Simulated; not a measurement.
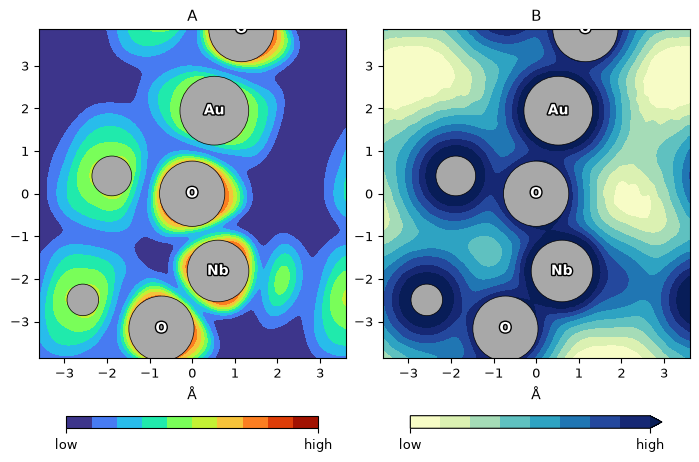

NbAu₃O₄: 2 fields on the (11̄0) plane of the conventional cell, with unlabelled colour scales. Grey discs cover the atomic cores.

Space group P1; a cell that goes back to a database of computed crystals (as listed there, or changed since), not necessarily the ambient phase; started from the CdHg3Te4-215 prototype, which need not be the ambient phase; changed on purpose from its base cell (shaken).

Level of theory: DFT, PBEsol, plane waves, PAW.

Question: The panels show electron localisation function and valence pseudo-density in some order. Assign them.

Answer: Panel A: electron localisation function. Panel B: valence pseudo-density. From the grid: Nb–O (1.91 Å): ρ at the midpoint is about 1.1 e/Å³; the ELF peaks at about 0.80 in the valence shell of O, 0.5 Å from its nucleus, and drops to about 0.25 between the two atoms (no shared electron pair shows on this line). Au–O (2.02 Å): ρ is about 0.86 e/Å³ halfway; the ELF peaks at about 0.80 in the valence shell of O, 0.6 Å from its nucleus, and drops to about 0.20 between the two atoms.

Timing: the PBEsol relaxation behind this (8 atoms in its input) took 7.2 min of wall time on 4 threads of Arm Neoverse V1, with a peak memory of 0.52 GiB. Launch command: `dft run input.yaml --threads 4 --pin off --max-ram 4608MiB --backend cpu --events-out ev --progress --plain --runs-dir out`. The host was shared, so the time is rough. The program was a development build.
